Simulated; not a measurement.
## Electronic structure of Ge2H6O···H2 in real space

The calculation's input:

```
crystal:
  periodic: [false, false, false]
  atoms:
    - { symbol: Ge, position_ang: [0.0, 0.0, 0.0] }
    - { symbol: O, position_ang: [0.0, 0.0, 2.12] }
    - { symbol: H, position_ang: [-0.9095, -0.2814, 2.4571] }
    - { symbol: Ge, position_ang: [2.2632, 0.0, -0.7992] }
    - { symbol: H, position_ang: [2.7487, -1.4611, -0.9782] }
    - { symbol: H, position_ang: [2.3309, 0.7367, -2.1612] }
    - { symbol: H, position_ang: [3.1736, 0.7244, 0.225] }
    - { symbol: H, position_ang: [-0.73, 1.2648, -0.5162] }
    - { symbol: H, position_ang: [-0.73, -1.2648, -0.5162] }
    - { symbol: H, position_ang: [0.9702, 1.4632, 0.5833] }
    - { symbol: H, position_ang: [0.7523, 1.1345, 1.5265] }
basis:
  gaussian: { orbitals: def2-SVP }
hamiltonian:
  xc: pbe
  dispersion: d4
relax:
  f_tol: 0.15
  max_steps: 25
  restrain:
    - { distance: [0, 9], at: 2.75, k: 30.0 }
    - { distance: [10, 1], at: 2.21, k: 30.0 }
    - { distance: [0, 1], at: 1.77, k: 30.0 }
    - { distance: [10, 9], at: 0.66, k: 30.0 }
output:
  orbitals: {}
```

Run with:

```sh
dft run input.yaml --threads 4 --pin off --max-ram 5120MiB --backend cpu --events-out ev --progress --plain --runs-dir out
```

The fields are those of the run's last geometry, not of the input's.

Not at a stationary point (largest force 1.9 eV/Å).

The calculation used RKS PBE-D4/def2-SVP.

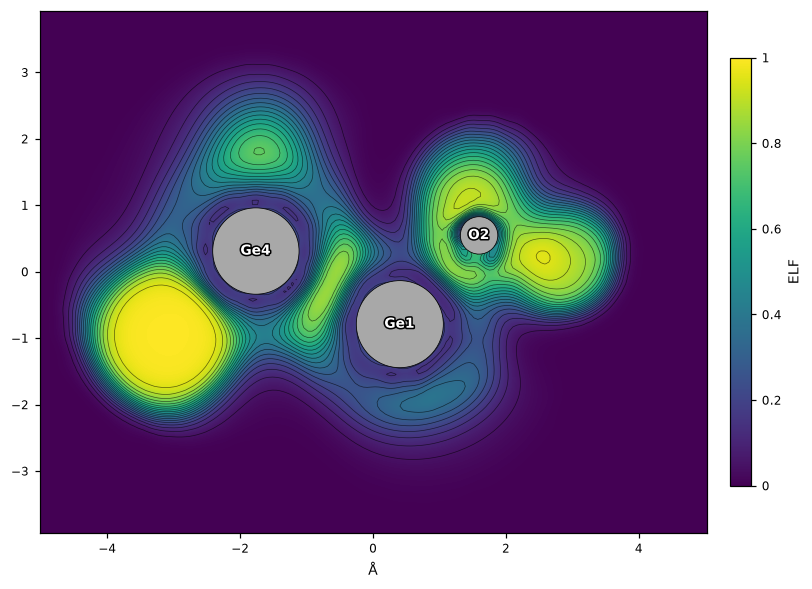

Figure 1. ELF on the plane of atoms O2, Ge1 and Ge4. Grey discs cover the atomic cores.

Q: Read the bonding off the picture.

A:
- The plane passes through Ge and O nuclei.
- Ge–O (1.79 Å): the ELF peaks at about 0.85 in the valence shell of O, 0.6 Å from its nucleus, and is about 0.35 at the midpoint.
- Ge–Ge (2.43 Å): the ELF peaks at about 0.85 between the atoms, as expected for a covalent bond.
- The ELF also peaks beside O2, away from the bonds: lone-pair regions.

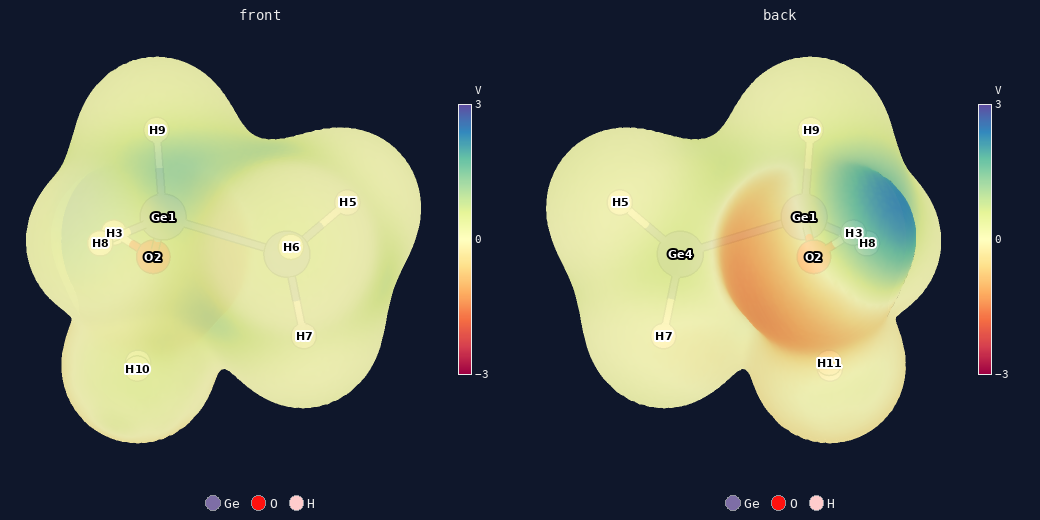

Figure 2. The electrostatic potential painted on the density surface at 0.002 e/bohr³, seen from the front and from behind; red is negative and blue positive.

Q: Describe the electrostatic potential map.

A: The most negative region (about −1.4 V) lies over O2, the most positive (about +2.3 V) over H3. O2 is a likely acceptor of a hydrogen bond.

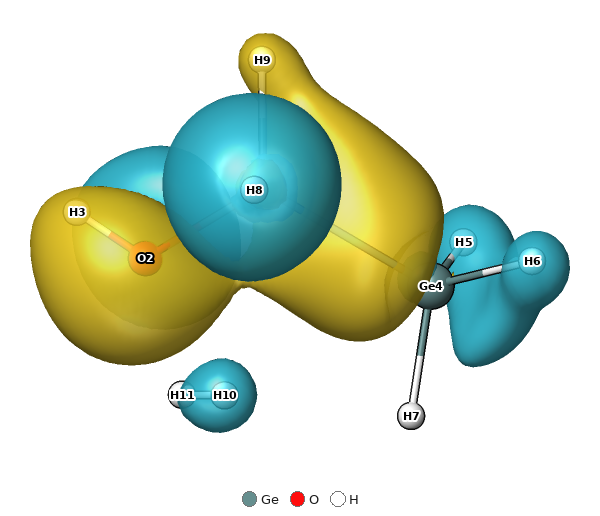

Figure 3. The HOMO at ±0.08 Å⁻³ᐟ² (yellow and cyan are the two phases), seen at a tilt.

Q: Describe this orbital and give its energy.

A: Its weight (Hirshfeld) is mainly on O2 (about 55 %), Ge1 (about 15 %), H8 (about 10 %) and Ge4 (about 10 %). Its energy is −6.57 eV.

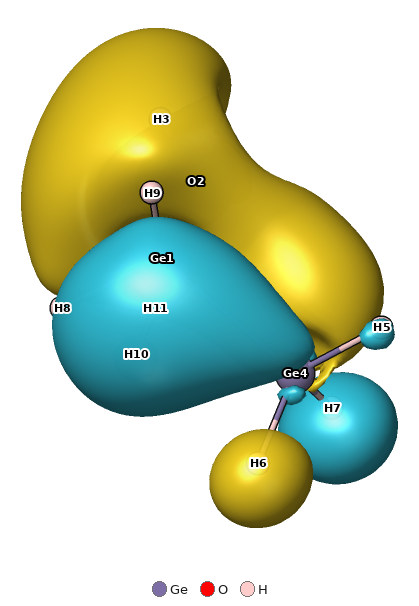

Figure 4. One frontier orbital at ±0.08 Å⁻³ᐟ² (yellow and cyan are the two phases), seen at an oblique angle.

Q: Which orbital is it: HOMO or LUMO?

A: The LUMO, at −0.80 eV. By Hirshfeld shares it lies mainly on Ge1 (about 40 %), Ge4 (about 20 %), O2 (about 15 %) and H3 (about 10 %).

The PBE-D4/def2-SVP relaxation behind this (11 atoms in its input) took 12 s of wall time on 4 threads of Arm Neoverse V1, with a peak memory of 0.18 GiB. The host was shared, so the time is rough. The program was a development build.
